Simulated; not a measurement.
# Run report: ZnCd$_{2}$S$_{3}$, single-point calculation

ZnCd$_{2}$S$_{3}$ (I-4m2, 6 atoms in the cell), computed with DFT, PBE, plane waves, PAW, no spin polarisation.

The structure was made by a generator, so it may or may not be a known phase. Figures and captions count atoms from 1; the log counts them from 0 in places.

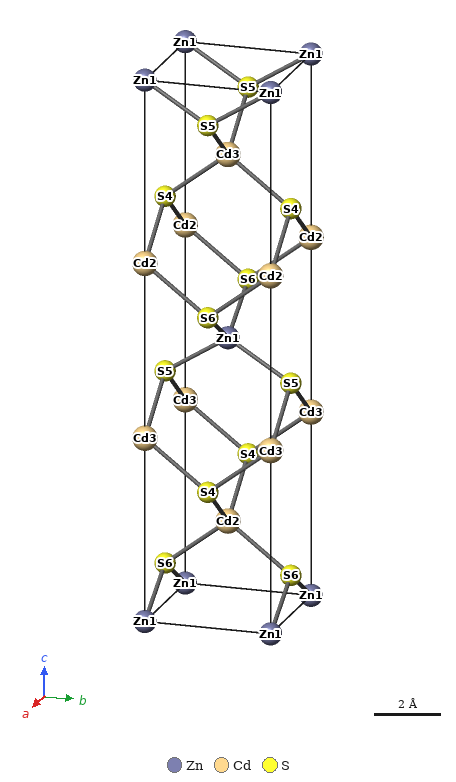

**Figure 1.** The input geometry (ball-and-stick view of the cell 2 times as large as that of the calculation, set on its symmetry axes, seen at an oblique angle; atoms are numbered from 1 in the order of the input). Near neighbours in the crystal (not all of them lie inside the picture): Zn has 4 S at 2.39 Å; Cd has 4 S at 2.55 Å; S has 4 Cd at 2.55 Å; S has 2 Cd at 2.55 Å and 2 Zn at 2.39 Å.

## Summary

- outcome: converged
- space group (tolerance 0.01 Å): I-4m2 (119)
- electrons treated: 70
- free energy: −22538.2997 eV
- Fermi energy: 6.766 eV
- gap on the k-point mesh: 1.23 eV
- pressure: 0.00 GPa
- largest force (length of the vector): under 0.001 eV/Å
- hardware: 1 thread of AMD EPYC (Zen 5), 192 GiB of memory available, shared host
- wall time: 19 s
- peak memory: 0.81 GiB

Settings chosen away from the usual ones: basis.ecutrho_ratio set to 9.

## The input
```yaml
crystal:
  lattice:
    - [-2.0277315603, 2.0277315603, 8.7320517673]
    - [2.0277315603, -2.0277315603, 8.7320517673]
    - [2.0277315603, 2.0277315603, -8.7320517673]
  atoms:
    - { symbol: Zn, position: [0.0, 0.0, 0.0] }
    - { symbol: Cd, position: [0.6614288227, 0.6614288227, 0.0] }
    - { symbol: Cd, position: [0.3385711773, 0.3385711773, 0.0] }
    - { symbol: S, position: [0.75, 0.25, 0.5] }
    - { symbol: S, position: [0.4274873136, 0.9274873136, 0.5] }
    - { symbol: S, position: [0.0725126864, 0.5725126864, 0.5] }
basis:
  ecutwfc: 420
  ecutrho_ratio: 9
kpoints:
  mp_grid: { grid: [10, 10, 10] }
hamiltonian:
  xc: pbe
scf:
  occupations: { method: gaussian, width: 0.02 }
output:
  forces: true
  eigenvalues: true
  stress: true
```

Launch command:
```bash
dft run input.yaml --threads 1 --pin off --max-ram 2560MiB --backend cpu --events-out ev --progress --plain --runs-dir out
```

## Log
```
basis.fft_grid_basis auto: the FFT boxes are laid along the combinations [[1, 0, 1], [0, 1, 1], [0, 0, 1]] of the cell's own vectors, 4.055, 4.055 and 9.191 Å long. The dense box has 45×45×96 points. Along the cell's own vectors, as sized, it would have 96×96×96, 4.55 times as many. Of the 8 symmetry operations that the crystal satisfies within crystal.symmetry.tolerance (time reversal apart; of a slab, those that keep its plane) the dense box along the cell's own vectors carries 8, and the one as laid loses 6 of those. basis.fft_grid_basis: typed keeps the cell's own vectors: state it where this run's energies or levels are differenced outside the engine with another run's, or held beside a run that keeps those vectors.
Engine: dft, x86_64-unknown-linux-gnu
Pseudopotentials: kind: paw
Pseudopotential: Zn, paw, valence charge 12, recommended cutoff 420 eV (normal), Zn.paw
Pseudopotential: Cd, paw, valence charge 20, recommended cutoff 420 eV (normal), Cd.paw
Pseudopotential: S, paw, valence charge 6, recommended cutoff 420 eV (normal), S.paw
Functional definition: PBE
  parameter kappa = 0.804
  parameter beta = 0.06672455060314922
  exchange = pbe_x(kappa = kappa, mu = beta*pi^2/3)
  correlation = pbe_c(beta = beta)
Crystal: 6 atoms, lattice volume = 143.614 Å³
Basis set: ecut = 420 eV, 2809 PW (Γ), FFT grids on a1+a3, a2+a3, a3, exchange–correlation on 90×90×192 points (8 copies of the dense FFT grid, shifted against one another)
Bands: 42, of which v1, the nominal top of the filled ones, is band 35 counted from 1 (34 counted from 0)
Symmetry: 8 space group operations
Space group: I-4m2 (ITA 119), of the structure as read, at distance tolerance 5.2e-5 Å
k-points: 102 of 1000 (time reversal used)
Non-local potential: Zn, projectors of the file, l = 0: 2, l = 1: 2, l = 2: 3, l = 3: 1
Non-local potential: Cd, projectors of the file, l = 0: 3, l = 1: 2, l = 2: 2, l = 3: 1
Non-local potential: S, projectors of the file, l = 0: 2, l = 1: 2, l = 2: 2
PAW form: soft (Blöchl's): semilocal exchange-correlation on the pseudo side does not see the compensation charge
PAW one-centre angular grid: Zn, 590 points (default); XC on 64 Gauss nodes
PAW one-centre angular grid: Cd, 590 points (default); XC on 64 Gauss nodes
PAW one-centre angular grid: S, 110 points (default); XC on 64 Gauss nodes
Initial density: superposition of atomic densities (neutral atoms: chi_scale 0, normalization atom), corrected by the library's trained network
Initial wavefunctions: pseudopotential atomic-orbital guess
Functional: x = pbe(κ = 0.804, μ = 0.2195149727645171), c = pbe(β = 0.06672455060314922)
SCF iter   1: F=—  HF=-22538.297873 eV  |F-HF|=—  |Δ(HF+E_count)|=         —  Δρ=6.25e-4  dr2=9.20e-4  ethr=1.77e-3  ⟨swp⟩=6.9  Hψ=16585  notcnv=0
preconditioner: auto → Resta (q_TF=auto, 2.420 Å⁻¹)  ε∞=5.4  [insulator: Δε(μ)=1.225 eV  Ē_g=10.911 eV  σ=0.020 eV  W_gap=1.00  n_scr=42 (ndim 8)  ℏωp=22.8 eV  f_vac=0.106  D(μ)=0.00/eV (n_scr^D=0)  ε∞_Penn≈5.4]
SCF iter   2: F=—  HF=-22538.299649 eV  |F-HF|=—  |Δ(HF+E_count)|=   1.78e-3  Δρ=3.74e-4  dr2=2.44e-4  ethr=1.31e-6  ⟨swp⟩=2.8  Hψ=9507  notcnv=0  defer=96
SCF iter   3: F=—  HF=-22538.299726 eV  |F-HF|=—  |Δ(HF+E_count)|=   7.68e-5  Δρ=1.83e-4  dr2=3.96e-5  ethr=3.49e-7  ⟨swp⟩=2.0  Hψ=6777  notcnv=0  defer=22
automatic band count: iteration 3 solves 41 bands in place of 42: the levels show a gap, and the empty bands left out lie too high to hold charge; the band table lists the bands solved (type scf.n_extra_bands for more)
SCF iter   4: F=—  HF=-22538.299741 eV  |F-HF|=—  |Δ(HF+E_count)|=   1.56e-5  Δρ=7.44e-5  dr2=7.58e-6  ethr=5.65e-8  ⟨swp⟩=2.0  Hψ=5529  notcnv=0  defer=22
SCF iter   5: F=—  HF=-22538.299745 eV  |F-HF|=—  |Δ(HF+E_count)|=   3.81e-6  Δρ=3.66e-5  dr2=2.60e-6  ethr=1.08e-8  ⟨swp⟩=2.0  Hψ=5315  notcnv=0  defer=22
SCF iter   6: F=—  HF=-22538.299749 eV  |F-HF|=—  |Δ(HF+E_count)|=   3.71e-6  Δρ=1.14e-5  dr2=2.84e-7  ethr=3.72e-9  ⟨swp⟩=2.0  Hψ=6649  notcnv=0  defer=22
SCF iter   7: F=-22538.299749 eV  HF=-22538.299749 eV  |F-HF|=2.70e-8  |Δ(HF+E_count)|=   4.66e-7  Δρ=3.80e-6  dr2=2.64e-8  ethr=1.43e-10  ⟨swp⟩=6.3  Hψ=16916  notcnv=0
SCF 1 converged in 7 iterations: F = -22538.299749 eV  dr2 = 2.64e-8
  greatest PAW one-centre occupation: 1.000 electrons in one spin orbital (limit 2), on the Cd atom at site 2 (counted from 0), in its partial waves of l = 0
SCF converged after 7 iterations
Free energy (F): -22538.299749 eV
Harris-Foulkes:  -22538.299749 eV  (|F-HF|=2.70e-8)
Internal energy: -22538.299749 eV  (E = F + TS)
E sigma→0 (E₀):  -22538.299749 eV
Fermi energy:    6.766046 eV
--- Per-component energies (eV) ---
  E_band       = -1036.530021
  E_kinetic    = 1459.336804
  E_local      = -10264.560333  (includes V_loc(G=0)·N_el)
  E_nonlocal   = 767.724967
  E_hartree    = 4625.715919
  E_xc         = -780.734844
  E_vxc        = -755.815602  (∫ρ·V_xc dr)
  E_paw        = -11797.017005  (= ΣΔE_a)
  E_vpaw       = -1494.657259  (= ΣTr[D̂ρ^β])
  E_aug_tail   = 0.000012  (compensation charges beyond the density's cutoff)
  E_ewald      = -6548.765269
  E_smearing   = -0.000000  (= −TS)
  E_closure    = -0.000000  (closes the sum)
  Σ components = -22538.299749   (vs F -22538.299749, Δ=0.00e0)
--- Forces (eV/Å), atoms counted from 1 ---
  atom   1  Zn     0.00000000     0.00000000    -0.00000000
  atom   2  Cd     0.00000000     0.00000000     0.00040059
  atom   3  Cd     0.00000000     0.00000000    -0.00040059
  atom   4  S     -0.00000000    -0.00000000     0.00000000
  atom   5  S     -0.00000000     0.00000000    -0.00018272
  atom   6  S     -0.00000000     0.00000000     0.00018272
  max |Σ_I F_I| component: 1.39e-17 eV/Å
--- Stress (GPa, compression-positive) ---
       -0.001542       0.000000      -0.000000
        0.000000      -0.001542       0.000000
        0.000000       0.000000      -0.003445
  P = ⅓ Tr σ = -0.0022 GPa (-0.022 kbar)
--- Band table (eV; the first three rows and the last of 102) ---
  k-point 0: bands = ["-95.1374", "-95.1374", "-56.2187", "-56.2187", "-56.2131", "-56.2131", "-56.1961", "-56.1959", "-6.2921", "-5.7633", "-5.6246", "-1.4248", "-1.4248", "-1.4207", "-1.2741", "-1.2741", "-1.2054", "-1.1973", "-1.0664", "-1.0441", "-1.0137", "0.1252", "0.1252", "0.2191", "0.2991", "0.4505", "2.9097", "2.9722", "4.4298", "4.4298", "4.9095", "4.9095", "6.0207", "6.1502", "6.1502", "7.3817", "10.0286", "10.0442", "10.3528", "10.7813", "12.6489"]
  k-point 1: bands = ["-95.1374", "-95.1374", "-56.2187", "-56.2187", "-56.2131", "-56.2131", "-56.1961", "-56.1959", "-6.2248", "-5.7412", "-5.6147", "-1.4191", "-1.4176", "-1.4000", "-1.3009", "-1.2424", "-1.1725", "-1.1494", "-1.0584", "-1.0302", "-1.0093", "0.1158", "0.1336", "0.2797", "0.3109", "0.4391", "2.7402", "2.8012", "4.2777", "4.3847", "4.8451", "4.8511", "5.3938", "5.8533", "5.9456", "8.2247", "10.3392", "10.4039", "10.8594", "10.9405", "12.1633"]
  k-point 2: bands = ["-95.1374", "-95.1374", "-56.2188", "-56.2188", "-56.2132", "-56.2132", "-56.1961", "-56.1959", "-6.0440", "-5.6837", "-5.5907", "-1.3814", "-1.3786", "-1.3664", "-1.3100", "-1.1608", "-1.1130", "-1.0939", "-1.0741", "-1.0666", "-0.8619", "0.1266", "0.1699", "0.3404", "0.4042", "0.4058", "2.4173", "2.4380", "3.8410", "4.0332", "4.3326", "4.8971", "4.9163", "5.3844", "5.4964", "9.3639", "10.7974", "10.9135", "11.3033", "11.6215", "11.8868"]
  k-point 101: bands = ["-95.1374", "-95.1374", "-56.2187", "-56.2187", "-56.2131", "-56.2131", "-56.1961", "-56.1959", "-6.2256", "-5.9392", "-5.5173", "-1.4725", "-1.4262", "-1.4262", "-1.2732", "-1.2732", "-1.2328", "-1.1309", "-1.0436", "-1.0238", "-1.0142", "0.1283", "0.1283", "0.2669", "0.3269", "0.4505", "2.0832", "4.2136", "4.2136", "4.5691", "4.5916", "5.5124", "5.5124", "5.7264", "5.7264", "8.9184", "9.0345", "9.8237", "10.2825", "11.5837", "11.7141"]
```

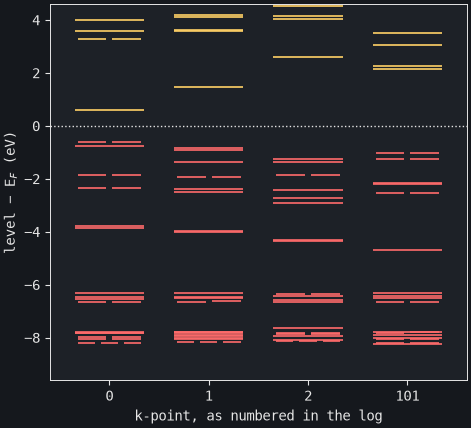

**Figure 2.** Kohn–Sham levels near the Fermi level (dotted) at the few k-points that the log prints; levels within 0.02 eV of each other stand side by side. Among these points the highest filled and lowest empty levels are 1.23 eV apart, which is the gap on the mesh.
